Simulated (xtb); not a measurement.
Geometry relaxation, with input and output: CH₅B₄ (charge −1) (part 3 of 3)

The same run, continued: CH₅B₄, charge −1; GFN1-xTB (xtb 6.7.1). The geometry comes from this level: GFN2-xTB.

Geometry of the input (Å):
```
B  0.1128  0.6647  0.8318
B  0.6557  -0.8406  -0.1064
C  0.6730  0.6310  -0.6222
B  -0.7605  -0.7129  0.7038
B  -0.8053  0.1403  -0.6918
H  0.3592  1.5171  1.6439
H  1.5050  -1.6604  -0.3363
H  1.3324  1.2498  -1.2322
H  -1.4927  -1.3980  1.3813
H  -1.5797  0.4092  -1.5718
```

## Output, continued
```
         #    Occupation            Energy/Eh            Energy/eV
      -------------------------------------------------------------
         1        2.0000           -0.4067241             -11.0675
         2        2.0000           -0.3597058              -9.7881
         3        2.0000           -0.3298642              -8.9761
         4        2.0000           -0.3298637              -8.9760
         5        2.0000           -0.3017139              -8.2101
         6        2.0000           -0.2812469              -7.6531
         7        2.0000           -0.2194083              -5.9704
         8        2.0000           -0.2194077              -5.9704
         9        2.0000           -0.2157265              -5.8702
        10        2.0000           -0.1749983              -4.7619
        11        2.0000           -0.1749981              -4.7619 (HOMO)
        12                          0.0045893               0.1249 (LUMO)
        13                          0.0045894               0.1249
        14                          0.1127177               3.0672
        15                          0.1173411               3.1930
        16                          0.1248000               3.3960
        17                          0.1248003               3.3960
        18                          0.1333185               3.6278
        19                          0.1551978               4.2231
        20                          0.3177800               8.6472
        21                          0.3177867               8.6474
        22                          0.3354657               9.1285
       ...                                ...                  ...
        30                          1.1060246              30.0965
      -------------------------------------------------------------
                  HL-Gap            0.1795875 Eh            4.8868 eV
             Fermi-level           -0.0852044 Eh           -2.3185 eV

  Mulliken/CM5 charges         n(s)   n(p)   n(d)
     1B     0.05443 -0.11470   0.967  1.979  0.000
     2B     0.05443 -0.11470   0.967  1.979  0.000
     3C    -0.23944 -0.10436   1.060  3.180  0.000
     4B    -0.32135 -0.43808   0.989  2.332  0.000
     5B     0.05443 -0.11470   0.967  1.979  0.000
     6H    -0.14644 -0.04016   1.146  0.000  0.000
     7H    -0.14644 -0.04016   1.146  0.000  0.000
     8H    -0.03760  0.02441   1.038  0.000  0.000
     9H    -0.12557 -0.01737   1.126  0.000  0.000
    10H    -0.14644 -0.04016   1.146  0.000  0.000

Wiberg/Mayer (AO) data.
largest (>0.10) Wiberg bond orders for each atom

 ---------------------------------------------------------------------------
     #   Z sym  total        # sym  WBO       # sym  WBO       # sym  WBO
 ---------------------------------------------------------------------------
     1   5 B    3.538 --     3 C    0.959     4 B    0.931     6 H    0.926
                             2 B    0.335     5 B    0.335
     2   5 B    3.538 --     3 C    0.959     4 B    0.931     7 H    0.926
                             5 B    0.335     1 B    0.335
     3   6 C    3.951 --     8 H    0.979     1 B    0.959     5 B    0.959
                             2 B    0.959
     4   5 B    3.839 --     9 H    0.949     2 B    0.931     5 B    0.931
                             1 B    0.931
     5   5 B    3.538 --     3 C    0.959     4 B    0.931    10 H    0.926
                             2 B    0.335     1 B    0.335
     6   1 H    0.982 --     1 B    0.926
     7   1 H    0.982 --     2 B    0.926
     8   1 H    1.002 --     3 C    0.979
     9   1 H    0.981 --     4 B    0.949
    10   1 H    0.982 --     5 B    0.926
 ---------------------------------------------------------------------------

Topologies differ in total number of bonds
Writing topology from bond orders to xtbtopo.mol

 dipole moment from electron density (au)
     X       Y       Z
   0.6102   0.5720  -0.5647  total (Debye):    2.565

           -------------------------------------------------
          |                Geometry Summary                 |
           -------------------------------------------------

      molecular mass/u    :       60.2945519
   center of mass at/Å    :       -0.0078732      -0.0073818       0.0072851
  moments of inertia/u·Å² :        0.5603930E+02   0.7069318E+02   0.7069322E+02
rotational constants/cm⁻¹ :        0.3008181E+00   0.2384619E+00   0.2384618E+00

 * 11 selected distances

     #   Z          #   Z                                           value/Å
     1   5 B        3   6 C                                       1.5791795
     2   5 B        3   6 C                                       1.5792055
     1   5 B        4   5 B                                       1.6666043 (max)
     2   5 B        4   5 B                                       1.6665804
     3   6 C        5   5 B                                       1.5791833
     4   5 B        5   5 B                                       1.6666006
     1   5 B        6   1 H                                       1.1929885
     2   5 B        7   1 H                                       1.1929891
     3   6 C        8   1 H                                       1.0814798 (min)
     4   5 B        9   1 H                                       1.1917019
Molecule has the following symmetry elements: (C3) 3*(sigma)
It seems to be the C3v point group
     5   5 B       10   1 H                                       1.1929887

 * 4 distinct bonds (by element types)

   Z      Z             #   av. dist./Å        max./Å        min./Å
   1 H    5 B           4     1.1926670     1.1929891     1.1917019
   5 B    5 B           3     1.6665951     1.6666043     1.6665804
   1 H    6 C           1     1.0814798     1.0814798     1.0814798
   5 B    6 C           3     1.5791894     1.5792055     1.5791795

           -------------------------------------------------
          |               Frequency Printout                |
           -------------------------------------------------
 projected vibrational frequencies (cm⁻¹)
eigval :       -0.00    -0.00     0.00     0.00     0.00     0.00
eigval :      426.70   426.70   538.60   538.60   609.23   650.10
eigval :      749.62   749.62   781.45   781.45   801.96   849.22
eigval :      849.23   883.23   883.24  1058.41  1058.42  1117.01
eigval :     1187.46  2440.65  2440.66  2445.64  2478.34  3089.27
 reduced masses (amu)
   1:  8.68   2:  9.90   3: 10.02   4:  9.45   5:  8.88   6:  8.68   7:  8.35   8:  8.35
   9: 10.34  10: 10.34  11:  3.79  12:  9.72  13:  4.09  14:  4.09  15:  2.31  16:  2.31
  17:  2.46  18:  2.06  19:  2.06  20:  4.81  21:  4.81  22:  7.81  23:  7.81  24:  9.72
  25: 10.50  26:  1.85  27:  1.85  28:  1.85  29:  2.07  30:  1.92
 IR intensities (km·mol⁻¹)
   1: 11.16   2:  9.10   3:  7.99   4: 10.89   5:  4.74   6: 12.12   7:  0.03   8:  0.03
   9:  8.50  10:  8.51  11:  0.00  12:  9.87  13: 74.07  14: 74.08  15:  5.35  16:  5.35
  17: 11.53  18:  5.48  19:  5.49  20: 31.27  21: 31.26  22:  0.92  23:  0.92  24:  2.39
  25: 79.16  26:601.09  27:601.08  28:152.00  29: 89.81  30: 76.26
 Raman intensities (Ä⁴*amu⁻¹)
   1:  0.00   2:  0.00   3:  0.00   4:  0.00   5:  0.00   6:  0.00   7:  0.00   8:  0.00
   9:  0.00  10:  0.00  11:  0.00  12:  0.00  13:  0.00  14:  0.00  15:  0.00  16:  0.00
  17:  0.00  18:  0.00  19:  0.00  20:  0.00  21:  0.00  22:  0.00  23:  0.00  24:  0.00
  25:  0.00  26:  0.00  27:  0.00  28:  0.00  29:  0.00  30:  0.00
 output can be read by thermo (or use thermo option).
 writing <g98.out> molden fake output.
 recommended (thermochemical) frequency scaling factor: 1.0
           -------------------------------------------------
          |             Thermodynamic Functions             |
           -------------------------------------------------

c3v symmetry found (for desy threshold:  0.10E+00) used in thermo

          ...................................................
          :                      SETUP                      :
          :.................................................:
          :  # frequencies                          24      :
          :  # imaginary freq.                       0      :
          :  linear?                             false      :
          :  only rotor calc.                    false      :
          :  symmetry                              c3v      :
          :  rotational number                       3      :
          :  scaling factor                  1.0000000      :
          :  rotor cutoff                   50.0000000 cm⁻¹ :
          :  imag. cutoff                  -20.0000000 cm⁻¹ :
          :.................................................:

    mode    ω/cm⁻¹     T·S(HO)/kcal·mol⁻¹    T·S(FR)/kcal·mol⁻¹   T·S(vib)
   ------------------------------------------------------------------------
   ------------------------------------------------------------------------

   temp. (K)  partition function   enthalpy   heat capacity  entropy
                                   cal/mol     cal/K/mol   cal/K/mol   J/K/mol
 298.15  VIB   2.08                 1275.091     13.895      5.728
         ROT  0.135E+05              888.752      2.981     21.877
         INT  0.280E+05             2163.844     16.875     27.605
         TR   0.453E+27             1481.254      4.968     38.193
         TOT                        3645.0978    21.8436    65.7976   275.2972

       T/K    H(0)-H(T)+PV         H(T)/Eh          T*S/Eh         G(T)/Eh
   ------------------------------------------------------------------------
    298.15    0.580883E-02    0.692212E-01    0.312626E-01    0.379586E-01
   ------------------------------------------------------------------------

         :::::::::::::::::::::::::::::::::::::::::::::::::::::
         ::                  THERMODYNAMIC                  ::
         :::::::::::::::::::::::::::::::::::::::::::::::::::::
         :: total free energy         -10.549753352725 Eh   ::
         ::.................................................::
         :: total energy              -10.587711958321 Eh   ::
         :: zero point energy           0.063412337433 Eh   ::
         :: G(RRHO) w/o ZPVE           -0.025453731837 Eh   ::
         :: G(RRHO) contrib.            0.037958605596 Eh   ::
         :::::::::::::::::::::::::::::::::::::::::::::::::::::

optimized geometry written to: xtbopt.xyz

           -------------------------------------------------
          | TOTAL ENERGY              -10.587711958321 Eh   |
          | TOTAL ENTHALPY            -10.518490787839 Eh   |
          | TOTAL FREE ENERGY         -10.549753352725 Eh   |
          | GRADIENT NORM               0.000015115943 Eh/α |
          | HOMO-LUMO GAP               4.886823726143 eV   |
           -------------------------------------------------

------------------------------------------------------------------------
------------------------------------------------------------------------
 total:
 *  cpu-time:     0 d,  0 h,  0 min,  0.478 sec
 * ratio c/w:     1.000 speedup
 SCF:
 *  cpu-time:     0 d,  0 h,  0 min,  0.007 sec
 * ratio c/w:     1.000 speedup
 ANC optimizer:
 *  cpu-time:     0 d,  0 h,  0 min,  0.048 sec
 * ratio c/w:     1.000 speedup
 analytical hessian:
 *  cpu-time:     0 d,  0 h,  0 min,  0.416 sec
 * ratio c/w:     1.000 speedup
```

## File vibspectrum
```
$vibrational spectrum
#  mode     symmetry     wave number   IR intensity    selection rules
#                         cm**(-1)      (km*mol⁻¹)        IR
     1                      -0.00         0.00000          -
     2                      -0.00         0.00000          -
     3                       0.00         0.00000          -
     4                       0.00         0.00000          -
     5                       0.00         0.00000          -
     6                       0.00         0.00000          -
     7        a            426.70         0.02796         YES
     8        a            426.70         0.02787         YES
     9        a            538.60         8.50378         YES
    10        a            538.60         8.50848         YES
    11        a            609.23         0.00000         NO
    12        a            650.10         9.86749         YES
    13        a            749.62        74.07464         YES
    14        a            749.62        74.07723         YES
    15        a            781.45         5.35105         YES
    16        a            781.45         5.35428         YES
    17        a            801.96        11.52664         YES
    18        a            849.22         5.48254         YES
    19        a            849.23         5.49023         YES
    20        a            883.23        31.26561         YES
    21        a            883.24        31.26286         YES
    22        a           1058.41         0.92479         YES
    23        a           1058.42         0.92474         YES
    24        a           1117.01         2.39368         YES
    25        a           1187.46        79.15866         YES
    26        a           2440.65       601.08573         YES
    27        a           2440.66       601.08062         YES
    28        a           2445.64       151.99555         YES
    29        a           2478.34        89.81046         YES
    30        a           3089.27        76.26187         YES
$end
```

## Standard error
```
normal termination of xtb
```

## Trajectory as extended XYZ (Å, eV, eV/Å), 7 frames, from step=0 to step=6
```
10
Properties=species:S:1:pos:R:3 step=0 energy=-288.01187
B     0.1128    0.6647    0.8318
B     0.6557   -0.8406   -0.1064
C     0.6730    0.6310   -0.6222
B    -0.7605   -0.7129    0.7038
B    -0.8053    0.1403   -0.6918
H     0.3592    1.5171    1.6439
H     1.5050   -1.6604   -0.3363
H     1.3324    1.2498   -1.2322
H    -1.4927   -1.3980    1.3813
H    -1.5797    0.4092   -1.5718
10
Properties=species:S:1:pos:R:3 step=1 energy=-288.08482
B     0.1172    0.6794    0.8451
B     0.6700   -0.8537   -0.1102
C     0.6728    0.6307   -0.6225
B    -0.7622   -0.7145    0.7055
B    -0.8180    0.1452   -0.7065
H     0.3589    1.5250    1.6581
H     1.5128   -1.6741   -0.3358
H     1.3271    1.2441   -1.2280
H    -1.4856   -1.3924    1.3747
H    -1.5930    0.4102   -1.5804
10
Properties=species:S:1:pos:R:3 step=2 energy=-288.10539
B     0.1191    0.6904    0.8590
B     0.6809   -0.8676   -0.1118
C     0.6689    0.6270   -0.6190
B    -0.7629   -0.7152    0.7060
B    -0.8315    0.1476   -0.7180
H     0.3626    1.5351    1.6656
H     1.5229   -1.6816   -0.3392
H     1.3215    1.2387   -1.2229
H    -1.4815   -1.3887    1.3709
H    -1.6001    0.4143   -1.5907
10
Properties=species:S:1:pos:R:3 step=3 energy=-288.10622
B     0.1189    0.6920    0.8622
B     0.6825   -0.8707   -0.1117
C     0.6671    0.6253   -0.6173
B    -0.7623   -0.7146    0.7055
B    -0.8346    0.1475   -0.7197
H     0.3645    1.5381    1.6663
H     1.5260   -1.6823   -0.3408
H     1.3205    1.2378   -1.2220
H    -1.4819   -1.3892    1.3713
H    -1.6006    0.4160   -1.5938
10
Properties=species:S:1:pos:R:3 step=4 energy=-288.10631
B     0.1186    0.6925    0.8637
B     0.6829   -0.8722   -0.1114
C     0.6658    0.6241   -0.6161
B    -0.7616   -0.7139    0.7048
B    -0.8361    0.1473   -0.7202
H     0.3656    1.5398    1.6663
H     1.5278   -1.6824   -0.3419
H     1.3199    1.2373   -1.2215
H    -1.4825   -1.3896    1.3719
H    -1.6005    0.4172   -1.5956
10
Properties=species:S:1:pos:R:3 step=5 energy=-288.10632
B     0.1186    0.6922    0.8632
B     0.6826   -0.8717   -0.1114
C     0.6661    0.6244   -0.6164
B    -0.7617   -0.7140    0.7049
B    -0.8357    0.1473   -0.7199
H     0.3653    1.5393    1.6662
H     1.5272   -1.6823   -0.3416
H     1.3201    1.2374   -1.2216
H    -1.4823   -1.3895    1.3717
H    -1.6004    0.4168   -1.5950
10
Properties=species:S:1:pos:R:3 step=6 energy=-288.10632
B     0.1186    0.6922    0.8632
B     0.6827   -0.8718   -0.1114
C     0.6661    0.6244   -0.6164
B    -0.7617   -0.7140    0.7049
B    -0.8357    0.1473   -0.7200
H     0.3653    1.5393    1.6662
H     1.5273   -1.6823   -0.3416
H     1.3201    1.2374   -1.2216
H    -1.4823   -1.3895    1.3717
H    -1.6004    0.4168   -1.5950
```

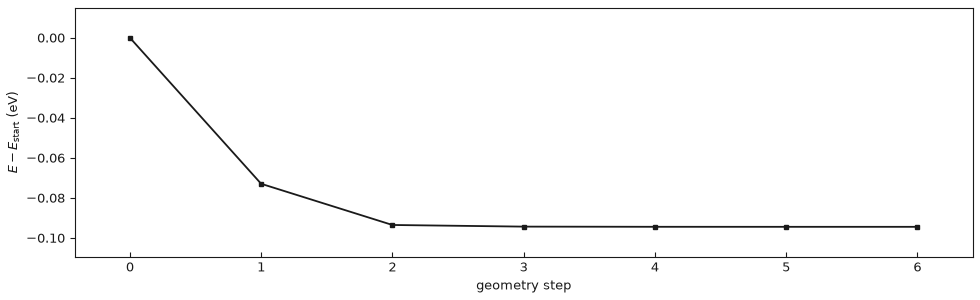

Figure 1. Progress of the relaxation, step by step (steps are counted from 0).

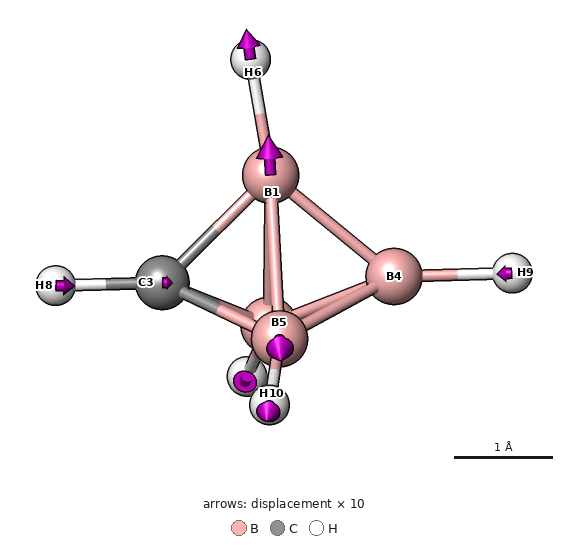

Figure 2. The starting structure with the displacements as pink arrows, magnified 10 times (ball-and-stick view, seen at a tilt). The two geometries are laid on each other by the best rigid fit. Over 6 geometry steps the energy falls by 0.094 eV. The largest moves after the best rigid fit, 0.042 Å, are those of B1 and B5. By element the largest moves are B 0.042 Å, H 0.032 Å, C 0.011 Å. Among the contacts that change: B1–B2 1.855 → 1.927 Å, B1–B4 1.636 → 1.667 Å, B1–C3 1.559 → 1.579 Å, B4–H9 1.210 → 1.192 Å. Among the angles that change: C3–B1–B4 95.8° → 93.3°, B1–C3–B2 73.0° → 75.2°. (Atoms are counted from 1 in the order of the input.)

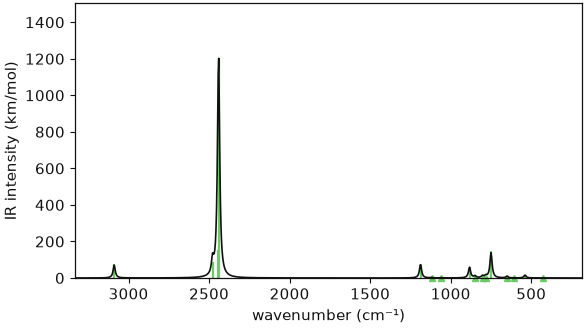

Figure 3. Harmonic infrared spectrum, unscaled: sticks (degenerate modes added up, dark ones marked on the axis) with a Lorentzian envelope of 16 cm⁻¹ full width, scaled to the tallest stick. 24 modes from 427 to 3089 cm⁻¹, none imaginary. The strongest line is at 2441 cm⁻¹ (1202 km/mol).

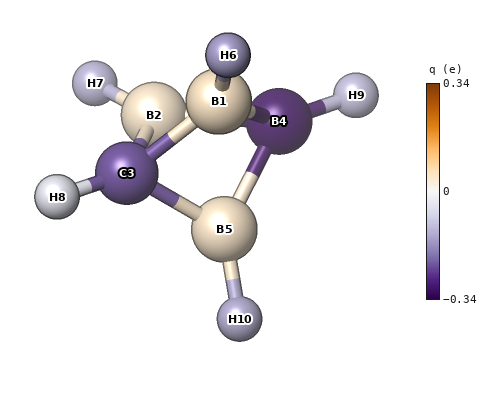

Figure 4. Mulliken charges, as the colour of each atom (ball-and-stick view, seen at a tilt; atoms are numbered from 1 in the order of the input). By element: B −0.32 to +0.05, C −0.24 and H −0.15 to −0.04 e.

## Summary

| quantity | value |
| --- | --- |
| outcome | converged |
| electrons treated | 22 |
| total energy | −10.587712 hartree |
| dispersion energy | −0.002908 hartree |
| basis functions | 30 |
| HOMO | −4.76 eV |
| LUMO | 0.12 eV |
| zero-point energy | 0.063412 hartree |
| wavenumbers, lowest and highest | 427 and 3089 cm⁻¹ |
| hardware | 1 thread of Intel Xeon @ 2.90GHz (Ice Lake), 192 GiB of memory available, shared host |
| wall time | 0.5 s |
| peak memory | 0.071 GiB |
